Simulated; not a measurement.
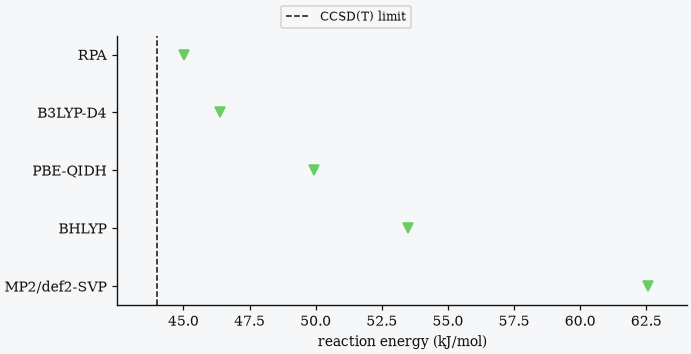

Electronic reaction energy of CH₅BFN (NBCF) + H₂Te ([TeH2]) → CH₃FTe (FC[TeH]) + BNH₄ (BN) (SMILES in brackets) at several levels (functionals in def2-TZVPP unless a basis is named), isolated molecules at PBE0-D4 triple-zeta geometries, minima by their frequencies, no zero-point or thermal terms. The line is frozen-core CCSD(T) at the basis limit (MP2 extrapolated from triple and quadruple zeta, plus CCSD(T) less MP2 in a smaller set). RPA and PBE-QIDH hold a correlation term that converges slowly with the basis, so part of the distance to the limit is basis error. No dispersion term is added to PBE-QIDH and BHLYP. The distance of MP2/def2-SVP to the limit includes basis error. Core potentials past Kr. The limit lies 4.0 kJ/mol from CCSD(T)/def2-TZVPP, so the line itself is uncertain by a part of that.

**What range do the values span, the line included?**

From 44.0 kJ/mol (CCSD(T) limit) to 62.6 kJ/mol (MP2/def2-SVP).

**What do zero-point energy and temperature add?**

Zero-point change 5.4 kJ/mol; at 298.15 K and 1 bar the CCSD(T) limit plus thermal terms gives an enthalpy of reaction of 48.9 and a free energy of 46.9 kJ/mol (harmonic PBE0-D4 modes, ideal gas).

Caveats: outer-core shells are correlated without core-valence functions, which makes the correlated values less sure; spin-orbit coupling is left out, and with Te it can shift these values; one conformer of each flexible molecule.
